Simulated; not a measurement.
**Ti5Al5Ni9Pt: random occupations of a lattice**

Aim: for Ti5Al5Ni9Pt, see how the arrangement of the elements on one lattice changes energy, volume and gap.

Program: an electronic-structure code. Level of theory: DFT PBE, scalar-relativistic, plane waves, PAW. These are calculated values, not measurements.

### Step 1. The structure to begin with

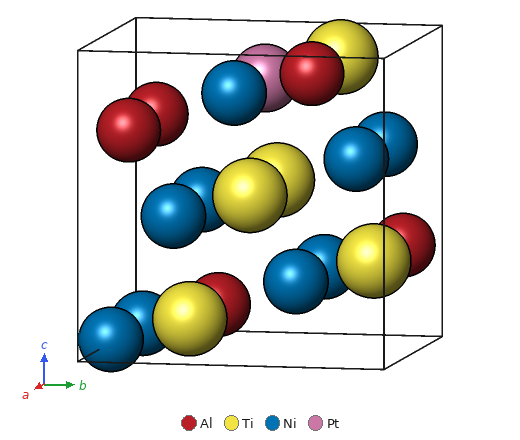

The starting structure, seen slightly off an axis (aluminium red, titanium yellow, nickel blue, platinum pink). Each atom of the cell is drawn once.

The sites of an ideal caesium chloride lattice, at a guessed lattice constant, take 9 Ni, 1 Pt; 5 Al, 5 Ti (sublattices apart by semicolons), with a shake of 0.02 Å. Warren-Cowley parameters of the first shell (negative: unlike neighbours preferred): Ni-Pt -0.11. In a cell this small the draw can fall short of the order aimed at.

The coordinates stand in the first input below.

### Step 2. Relaxation without symmetry, coarse mesh

A cheap relaxation: coarse mesh, no symmetry, loose thresholds.

Contents of input.yaml:

```yaml
crystal:
  lattice:
    - [0.0, -6.13607866, 0.0]
    - [6.13607866, 0.0, 3.06803933]
    - [-3.06803933, 0.0, 6.13607866]
  atoms:
    - { symbol: Al, position: [0.2556654174, 0.30183903, 0.0951287351] }
    - { symbol: Al, position: [0.7430038749, 0.6997379744, 0.899020841] }
    - { symbol: Al, position: [0.2420089695, 0.9020560446, 0.2997953993] }
    - { symbol: Al, position: [0.2551186772, 0.0984081762, 0.7018363122] }
    - { symbol: Al, position: [0.75055303, 0.1031507068, 0.7030816136] }
    - { symbol: Ti, position: [0.2461990437, 0.4920732478, 0.4990503962] }
    - { symbol: Ti, position: [0.2482774703, 0.69978115, 0.9003302367] }
    - { symbol: Ti, position: [0.7481703071, 0.3023108655, 0.1014487616] }
    - { symbol: Ti, position: [0.7509011839, 0.4987045916, 0.5033448664] }
    - { symbol: Ti, position: [0.7520273156, 0.90336574, 0.3030879222] }
    - { symbol: Ni, position: [0.4999502441, 0.997702501, 0.000966657], spin: 2.0 }
    - { symbol: Ni, position: [0.4995750862, 0.2013578767, 0.4028585343], spin: 2.0 }
    - { symbol: Ni, position: [0.5008901643, 0.3996361074, 0.8036441918], spin: 2.0 }
    - { symbol: Ni, position: [0.9957360788, 0.0050244623, 0.9994019863], spin: 2.0 }
    - { symbol: Ni, position: [0.9986414755, 0.1991985077, 0.4023414322], spin: 2.0 }
    - { symbol: Ni, position: [0.5035793449, 0.6018677521, 0.2028588345], spin: 2.0 }
    - { symbol: Ni, position: [0.4968286823, 0.7975537797, 0.6008524128], spin: 2.0 }
    - { symbol: Ni, position: [0.0026747234, 0.5991331916, 0.196945277], spin: 2.0 }
    - { symbol: Ni, position: [0.9991137706, 0.796390693, 0.5955110471], spin: 2.0 }
    - { symbol: Pt, position: [0.9964478, 0.4044741443, 0.7982788131] }
  symmetry: { detect: false }
basis:
  ecutwfc: 420
kpoints:
  mp_grid: { grid: [2, 2, 2], shift: [0.5, 0.5, 0.5] }
hamiltonian:
  xc: pbe
scf:
  occupations: { method: gaussian, width: 0.1 }
  lower_state_search: "off"
output:
  forces: true
  stress: true
  eigenvalues: true
  populations: true
magnetization:
  spin_polarized: true
relax:
  adjacent_minimum: "off"
  f_tol: 0.04
  max_steps: 50
  cell: { stress_tol: 0.3 }
```

The run is started by

```
$ dft run input.yaml --threads 4 --pin off --max-ram 9216MiB --backend cpu --events-out ev --progress --plain --runs-dir out
```

Log, shortened:

```text
Warning: RAYON_NUM_THREADS=4 ignored (pool sized by the plan → 4); use --threads N
[...]
Pseudopotentials: kind: paw
Pseudopotential: Al, paw, valence charge 3, recommended cutoff 420 eV (normal), Al.paw
Pseudopotential: Ti, paw, valence charge 12, recommended cutoff 420 eV (normal), Ti.paw
Pseudopotential: Ni, paw, valence charge 18, recommended cutoff 420 eV (normal), Ni.paw
Pseudopotential: Pt, paw, valence charge 18, recommended cutoff 420 eV (normal), Pt.paw
Functional definition: PBE
[...]
Crystal: 20 atoms, lattice volume = 288.790 Å³
Basis set: ecut = 420 eV, 5697 PW (Γ), exchange–correlation on 90×96×96 points (8 copies of the dense FFT grid, shifted against one another)
[...]
Starting moments: Σ|m| = 18 μB on 9 of 20 sites
[...]
SCF iter   1: F=—  HF=-80306.747394 eV  |F-HF|=—  |Δ(HF+E_count)|=         —  Δρ=2.59e-1 (↑1.01e-1 ↓2.59e-1)  dr2=4.68e2  dr2_m=5.17e1  M=2.243 μB ∫|m|=3.307 μB  β_m=0.30  ethr=3.10e-3  ⟨swp⟩=5.9  Hψ=4362  notcnv=0
[...]
spin=Collinear: Kerker preconditioning applied to the charge; magnetization (m = ρ↑ − ρ↓) channel mixes plain (no charge-response kernel on spin).
[...]
spin-set hold released at iteration 6 (the charge has settled, or the pull on large starting moments outlasts its swing): the magnetisation degrees of freedom join the quasi-Newton model from the next iteration; the mixer history was flushed
[...]
SCF iter  27: F=—  HF=-80276.260786 eV  |F-HF|=—  |Δ(HF+E_count)|=   5.11e-6  Δρ=3.86e-4 (↑3.37e-4 ↓3.86e-4)  dr2=8.27e-4  dr2_m=1.85e-4  M=0.453 μB ∫|m|=0.460 μB  β_m=0.34  ethr=8.91e-7  ⟨swp⟩=1.1  Hψ=1119  notcnv=0  defer=190
```

### Step 3. More of the same log: elements placed on the caesium chloride lattice at random

Output, continued, shortened:

```text
SCF iter  28: F=—  HF=-80276.260932 eV  |F-HF|=—  |Δ(HF+E_count)|=   1.46e-4  Δρ=6.46e-4 (↑5.21e-4 ↓6.46e-4)  dr2=2.76e-3  dr2_m=1.54e-4  M=0.403 μB ∫|m|=0.409 μB  β_m=0.06  ethr=3.24e-7  ⟨swp⟩=2.0  Hψ=1539  notcnv=0  defer=190  recentre
[...]
SCF iter  69: F=-80276.260901 eV  HF=-80276.260901 eV  |F-HF|=6.17e-9  |Δ(HF+E_count)|=  3.20e-10  Δρ=9.25e-7 (↑7.20e-7 ↓9.25e-7)  dr2=6.69e-9  dr2_m=2.16e-10  M=-0.000 μB ∫|m|=0.000 μB  ethr=1.00e-12  ⟨swp⟩=1.0  Hψ=2871  notcnv=0
```

### Step 4. More of the same log: elements placed on the caesium chloride lattice at random

The log, continued:

```text
WARN: the starting moments were not kept: the SCF closed with an absolute magnetisation of 4.8e-4 μB, where they sum to 18 μB in size (9 sites). That is at most 0.1 of that sum. Measured as dr2_m measures the in/out step, that magnetisation stands 2.8e-8 eV from none, at or under the dr2_threshold of 1.0e-7 eV: it is no larger than a step whose dr2_m would equal this threshold. The system may hold no moment; this SCF shows only that its start led to no more than that. To try another start: raise the starting moments (crystal.atoms[].spin, magnetization.per_species, magnetization.initial_magnetization, or on a non-collinear deck that types none of these the spinor_matrix: blocks that start its atoms; where the total moment is fixed, keep their sum and leave initial_magnetization as it is; typed ones take the place of any that the run laid by itself, positive ones on a crystal's lanthanoids without a Hubbard term where scf.initial_density.shell_occupations: [] is typed) or, if the notice of its spin-set hold's release reads "site moments contracting" or "site moments show no strong build", lengthen the hold (scf.mixing.spin_hold: { on: { confirm: 4 } }). Each may lead to a state that holds a moment. A second SCF, from the converged charge density, with the starting moments and any scf.initial_density.shell_occupations laid on it anew, would have followed, and was not run: the deck does not ask for one (magnetization.retry_lost_moments is false, the default). To let it run, set magnetization.retry_lost_moments: true and run the deck again, where that key's refused combinations let it; where memory then withholds it, that run's warning says so.
SCF 1 converged in 69 iterations: F = -80276.260901 eV  dr2 = 6.69e-9
relax step   1: F+E_penalty+E_count = -80276.26090146 eV  Δ(F+E_penalty+E_count) = +0.000e0 eV  max|allowed force component| = 9.383e-1 eV/Å  Δτ_max = 0.0000 Å  P = -10.996 GPa  Ω = 288.790 Å³  (69 SCF iters, dr2 threshold 1.00e-7 eV, accepted)
[... from here on, the SCF cycles and remarks between the steps are left out ...]
relax step   2: F+E_penalty+E_count = -80277.46663943 eV  Δ(F+E_penalty+E_count) = -1.206e0 eV  max|allowed force component| = 3.610e-1 eV/Å  Δτ_max = 0.1481 Å  P = +2.630 GPa  Ω = 260.661 Å³  energy of the carried Pulay correction = +7.902e-3 eV  (29 SCF iters, dr2 threshold 2.00e-6 eV, accepted)
relax step   3: F+E_penalty+E_count = -80277.55961441 eV  Δ(F+E_penalty+E_count) = -9.297e-2 eV  max|allowed force component| = 2.166e-1 eV/Å  Δτ_max = 0.0372 Å  P = +0.026 GPa  Ω = 264.691 Å³  energy of the carried Pulay correction = +6.720e-3 eV  (24 SCF iters, dr2 threshold 2.00e-6 eV, accepted)
relax step   4: F+E_penalty+E_count = -80277.60468996 eV  Δ(F+E_penalty+E_count) = -4.508e-2 eV  max|allowed force component| = 1.647e-1 eV/Å  Δτ_max = 0.0425 Å  P = -0.332 GPa  Ω = 265.340 Å³  energy of the carried Pulay correction = +6.531e-3 eV  (19 SCF iters, dr2 threshold 2.00e-6 eV, accepted)
relax step   5: F+E_penalty+E_count = -80277.62573775 eV  Δ(F+E_penalty+E_count) = -2.105e-2 eV  max|allowed force component| = 1.199e-1 eV/Å  Δτ_max = 0.0450 Å  P = -0.213 GPa  Ω = 265.385 Å³  energy of the carried Pulay correction = +6.518e-3 eV  (22 SCF iters, dr2 threshold 1.70e-6 eV, accepted)
relax step   6: F+E_penalty+E_count = -80277.63142878 eV  Δ(F+E_penalty+E_count) = -5.691e-3 eV  max|allowed force component| = 7.748e-2 eV/Å  Δτ_max = 0.0517 Å  P = -0.028 GPa  Ω = 265.097 Å³  energy of the carried Pulay correction = +6.602e-3 eV  (20 SCF iters, dr2 threshold 8.98e-7 eV, accepted)
relax step   7: F+E_penalty+E_count = -80277.63406674 eV  Δ(F+E_penalty+E_count) = -2.638e-3 eV  max|allowed force component| = 2.003e-2 eV/Å  Δτ_max = 0.0180 Å  P = +0.005 GPa  Ω = 265.044 Å³  energy of the carried Pulay correction = +6.618e-3 eV  (18 SCF iters, dr2 threshold 3.75e-7 eV, accepted)
relax step   8: F+E_penalty+E_count = -80277.62638120 eV  Δ(F+E_penalty+E_count) = +7.686e-3 eV  max|allowed force component| = 2.008e-2 eV/Å  Δτ_max = 0.0000 Å  P = +0.019 GPa  Ω = 265.044 Å³  stress off target by 4.46e-2 GPa  SCF on the basis re-selected at this cell (its energy is not comparable with the rows above)  (11 SCF iters)
basis re-selected at this cell: Δ(F+E_penalty+E_count) = +7.686e-3 eV, ΔP = +0.015 GPa vs the last step (what re-selecting the basis moved, of the pressure what is left beyond the Pulay correction that the steps carried, after the strain that the cell walked since its last selection, with what the two solves' SCF thresholds leave and, on support functions, any second-order correction that the steps lacked; it is no measure of the basis error at this ecutwfc). The dense FFT grid was sized anew with the basis: this SCF ran on 40×45×48 points, the steps before it on 45×48×48, so part of this shift can come from that change (see relax.cell in the input reference). This SCF's stress stands 4.46e-2 GPa from its target on what of the cell is left free (relax.cell.stress_tol is 3.00e-1 GPa) and its largest allowed force component is 2.01e-2 eV/Å (relax.f_tol is 4.00e-2 eV/Å): within both
SCF converged after 11 iterations
Magnetization: -0.0000 μB (127.5000 up, 127.5000 down)
Absolute magnetization: 0.0000 μB (∫|ρ↑−ρ↓|, with the PAW one-centre terms)
Spin contamination: 0.0000 ħ² per cell (⟨S²⟩ above its minimum at these occupations)
Per-site moments (μB) at R_I (Å): [(1.927324347246507e-8, 1.0540377904563976), (-5.230128329974755e-9, 1.0446597595907565), (-1.6651804357617134e-9, 1.0583670643592555), (-3.66159326611882e-8, 1.0323835179508978), (-2.960923307046675e-8, 1.0384431440843906), (-5.756056193330928e-7, 1.0167285669880541), (-1.1935297128609564e-6, 1.0489841860572604), (-2.5214817010931206e-7, 1.032741703350898), (-3.1208695027930026e-7, 1.0357578044175453), (-7.900397453467424e-7, 1.0279681132400396), (-1.1986231868390586e-6, 1.044728266499074), (-1.746138547698516e-7, 1.0357578044175453), (-2.0809924992676722e-6, 1.05045414430478), (-1.588402481923649e-6, 1.0446597595907565), (2.455682978961416e-7, 1.0436224356454147), (-4.5689500194242907e-7, 1.0319439003376356), (8.548826683350982e-7, 1.0207537984601331), (3.218755393452956e-6, 1.0167285669880541), (-1.909763762449048e-6, 1.0323835179508978), (-3.3561281287782933e-7, 1.0663045021604147)]
Free energy (F): -80277.626381 eV
Harris-Foulkes:  -80277.626381 eV  (|F-HF|=7.42e-10)
Internal energy: -80277.538176 eV  (E = F + TS)
E sigma→0 (E₀):  -80277.582278 eV
Entropy (-TS):   -0.088206 eV (-4.410 meV/atom)
Fermi energy:    15.161175 eV
--- Per-component energies (eV) ---
  E_band       = -3936.586589
  E_kinetic    = 4680.577634
  E_local      = -45005.011943  (includes V_loc(G=0)·N_el)
  E_nonlocal   = 6005.290027
  E_hartree    = 19172.833010
  E_xc         = -1722.037408
  E_vxc        = -2056.228971  (∫ρ·V_xc dr)
  E_paw        = -31704.604179  (= ΣΔE_a)
  E_vpaw       = -5906.881701  (= ΣTr[D̂ρ^β])
  E_aug_tail   = 0.005473  (compensation charges beyond the density's cutoff)
  E_ewald      = -31704.590789
  E_smearing   = -0.088206  (= −TS)
  E_closure    = 0.000000  (closes the sum)
  Σ components = -80277.626381   (vs F -80277.626381, Δ=0.00e0)
--- Forces (eV/Å), atoms counted from 1 ---
  atom   1  Al     0.00419576    -0.00042847     0.01783378
  atom   2  Al    -0.00267999     0.02008188     0.00467961
  atom   3  Al    -0.00174545    -0.00332070     0.00594648
  atom   4  Al    -0.00817544    -0.00679938     0.00009995
  atom   5  Al    -0.00923679    -0.00071024     0.00541266
  atom   6  Ti    -0.00240005    -0.01783819     0.00548930
  atom   7  Ti     0.00771608    -0.01841201     0.00402243
  atom   8  Ti    -0.00255239    -0.01115469     0.00607173
  atom   9  Ti     0.00770026     0.00699646    -0.01282063
  atom  10  Ti    -0.00923554     0.00836917     0.00182017
  atom  11  Ni    -0.01154964    -0.00688365    -0.01545980
  atom  12  Ni    -0.00169717    -0.00257710     0.00225973
  atom  13  Ni     0.01795539     0.00429893     0.00756504
  atom  14  Ni     0.00463630     0.00873214    -0.01308709
  atom  15  Ni     0.00380762     0.00130578    -0.00131037
  atom  16  Ni     0.00469907    -0.00278053    -0.00731416
  atom  17  Ni     0.00038000     0.00453273     0.01411017
  atom  18  Ni    -0.00228066     0.01122844    -0.00689904
  atom  19  Ni     0.00110433    -0.00482527    -0.01905007
  atom  20  Pt    -0.00064165     0.01019675     0.00062244
  max |Σ_I F_I| component: 1.21e-5 eV/Å
--- Stress (GPa, compression-positive) ---
        0.041646       0.011676      -0.001566
        0.011676      -0.004698      -0.002505
       -0.001566      -0.002505       0.020843
  P = ⅓ Tr σ = 0.0193 GPa (0.193 kbar)
--- Band table (eV; the first three rows and the last of 8) ---
  k-point 0 ↑: bands = ["-88.3300", "-88.3288", "-88.3171", "-88.2865", "-88.2651", "-88.2355", "-88.2222", "-88.1761", "-88.1736", "-84.1230", "-48.7679", "-48.7552", "-48.7475", "-48.7463", "-48.7219", "-48.7205", "-48.7188", "-48.6982", "-48.6951", "-48.6912", "-48.6845", "-48.6788", "-48.6786", "-48.6766", "-48.6742", "-48.6703", "-48.6594", "-48.6290", "-48.6237", "-48.6104", "-48.6037", "-48.5837", "-48.5817", "-48.5659", "-48.5608", "-48.5469", "-48.5374", "-42.1185", "-42.0829", "-42.0685", "-42.0448", "-41.9757", "-38.3842", "-38.3517", "-38.2956", "-18.4558", "-18.4200", "-18.4135", "-18.4016", "-18.3940", "-18.3735", "-18.3595", "-18.3503", "-18.3452", "-18.3220", "-18.2895", "-18.2717", "-18.2504", "-18.1916", "-18.1660", "6.0635", "7.5186", "7.8240", "8.3990", "9.0375", "9.3176", "9.7048", "9.9122", "10.0663", "10.2945", "10.4270", "10.6223", "10.8930", "11.0612", "11.2257", "11.3835", "11.4695", "11.5472", "11.6383", "11.7824", "11.8525", "11.9372", "12.0594", "12.1568", "12.1740", "12.2413", "12.2706", "12.3422", "12.3896", "12.4456", "12.4709", "12.4989", "12.5813", "12.6069", "12.6715", "12.7216", "12.7442", "12.7801", "12.8222", "12.8517", "12.8864", "12.9556", "13.0055", "13.0195", "13.0317", "13.0788", "13.1152", "13.1417", "13.1648", "13.2302", "13.2777", "13.3225", "13.3496", "13.3658", "13.3994", "13.4553", "13.4830", "13.5339", "13.6763", "13.8737", "14.2556", "14.3336", "14.4990", "14.5887", "14.8828", "14.9874", "15.0955", "15.1760", "15.2773", "15.4176", "15.4318", "15.5707", "15.6331", "15.7882", "15.8653", "16.0247", "16.1295", "16.2441", "16.3445", "16.4787", "16.6307", "16.7410", "16.8242", "16.9168", "17.0312", "17.0886", "17.1851", "17.3518", "17.6163", "17.8836", "17.9627", "18.3736", "18.6953", "18.9443", "19.2073", "19.3248", "19.7724", "20.0074", "20.3238", "20.4162", "20.7338", "20.9290", "21.1820", "21.3357"]
[... 3 lines left out ...]
--- Relaxed structure (7 steps of the walk, 7 accepted, 1 SCFs on fresh bases) ---
  F+E_penalty+E_count = -80277.62638120 eV   max|allowed force component| = 2.008e-2 eV/Å   (the final SCF, on the basis selected at the relaxed cell)
  cell:  # Å, volume = 265.0437 Å³
    - [0.0017011984354334507, -5.827131015387296, 0.008000759263969684]
    - [5.927873328062685, -0.005701578067418293, 3.068324889492238]
    - [-2.9648019552865597, -0.007150160046252959, 6.13838036149491]
  atoms:
    - { symbol: Al, position: [0.25159095554260497, 0.2962580851038511, 0.11273486447355593] }
    - { symbol: Al, position: [0.7482369381408591, 0.7073639199861057, 0.8989846975737085] }
    - { symbol: Al, position: [0.24836441879534674, 0.9053515907569645, 0.2975911173410148] }
    - { symbol: Al, position: [0.2566709009289064, 0.09131891220957064, 0.6939084041576641] }
    - { symbol: Al, position: [0.743451242003867, 0.08570925046911926, 0.6979947129337152] }
    - { symbol: Ti, position: [0.25209764159025666, 0.5060155676689211, 0.48123477670067083] }
    - { symbol: Ti, position: [0.2532438323656827, 0.705661647642672, 0.9107704231053778] }
    - { symbol: Ti, position: [0.7451364657992684, 0.3099054632715776, 0.10189699076396451] }
    - { symbol: Ti, position: [0.7440696090796903, 0.4998954563810616, 0.5074272925082243] }
    - { symbol: Ti, position: [0.7512755106543549, 0.9000629529393889, 0.29549713672411443] }
    - { symbol: Ni, position: [0.507300512562863, 1.0081784086346879, 0.00419744835189001] }
    - { symbol: Ni, position: [0.5182635899978295, 0.20191021939634654, 0.4012143612336505] }
    - { symbol: Ni, position: [0.489294560993993, 0.3960957658199036, 0.7965868636735478] }
    - { symbol: Ni, position: [0.9920548701786935, 0.002799295988996142, 0.9942342028487434] }
    - { symbol: Ni, position: [0.978675802152284, 0.20065496653376352, 0.4018209012692161] }
    - { symbol: Ni, position: [0.5089145444070517, 0.6043726913469715, 0.2003460937829361] }
    - { symbol: Ni, position: [0.4848949819263872, 0.7864828501093225, 0.6021460971100633] }
    - { symbol: Ni, position: [-0.014375505055829905, 0.600872013131619, 0.2140127185384039] }
    - { symbol: Ni, position: [1.0139429403208238, 0.7996349476406502, 0.6021047025972557] }
    - { symbol: Pt, position: [1.0122588473150667, 0.39522253766850524, 0.795080464712283] }
--- Löwdin populations: 20 sites ---
  site symbol       q [e]    m [muB]
     0     Al      3.6976     0.0000
     1     Al      3.7443    -0.0000
     2     Al      3.6875    -0.0000
     3     Al      3.5612    -0.0000
     4     Al      3.6000    -0.0000
     5     Ti     11.6669    -0.0000
     6     Ti     11.5705    -0.0000
     7     Ti     11.6127    -0.0000
     8     Ti     11.6872    -0.0000
     9     Ti     11.6285    -0.0000
    10     Ni     17.5646    -0.0000
    11     Ni     17.5959    -0.0000
    12     Ni     17.5947    -0.0000
    13     Ni     17.5562    -0.0000
    14     Ni     17.5965     0.0000
    15     Ni     17.6328    -0.0000
    16     Ni     17.6006     0.0000
    17     Ni     17.6358     0.0000
    18     Ni     17.5882    -0.0000
    19     Pt     17.7863    -0.0000
  spilling = 0.009380 (of n_electrons = 255.000000)
```

Run time: 1.8 min. Hardware: 4 threads of AMD EPYC 9R45 (Zen 5), shared host; peak memory 1.4 GiB.

Step by step:

| step | energy from step 1 (eV/cell) | largest force component (eV/Å) | pressure (GPa) | volume (Å³) |
| --- | --- | --- | --- | --- |
| 1 | 0.0000 | 0.9383 | -11.00 | 288.79 |
| 2 | -1.2057 | 0.3610 | 2.63 | 260.66 |
| 3 | -1.2987 | 0.2166 | 0.03 | 264.69 |
| 4 | -1.3438 | 0.1647 | -0.33 | 265.34 |
| 5 | -1.3648 | 0.1199 | -0.21 | 265.38 |
| 6 | -1.3705 | 0.0775 | -0.03 | 265.10 |
| 7 | -1.3732 | 0.0200 | 0.00 | 265.04 |
| 8 | -1.3655 | 0.0201 | 0.02 | 265.04 |

Step 1 is the start. Step 8 repeats the geometry before on a plane-wave basis chosen anew for that cell, so the energy can jump there without any move; the table keeps such jumps.

| input's cell | before | after | change |
| --- | --- | --- | --- |
| a (Å) | 6.136 | 5.827 | -5.0 % |
| b (Å) | 6.860 | 6.675 | -2.7 % |
| c (Å) | 6.860 | 6.817 | -0.6 % |
| α (°) | 90.00 | 88.41 | -1.59° |
| β (°) | 90.00 | 89.88 | -0.12° |
| γ (°) | 90.00 | 89.90 | -0.10° |
| volume (Å³/atom) | 14.44 | 13.25 | -8.2 % |

The largest move, 0.15 Å, apart from the change of the cell, is shared by several atoms, Ti6 among them.

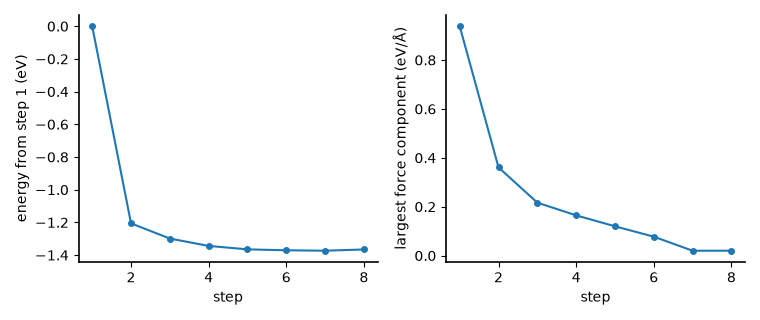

Energy and largest force along the relaxation.

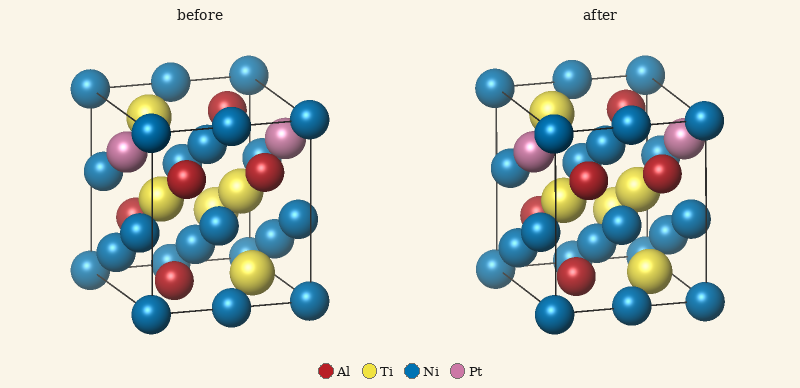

Before and after, at one scale, seen slightly off an axis. One cell is drawn; atoms on the faces stand again on the opposite ones.

[end of part 1 of 3]
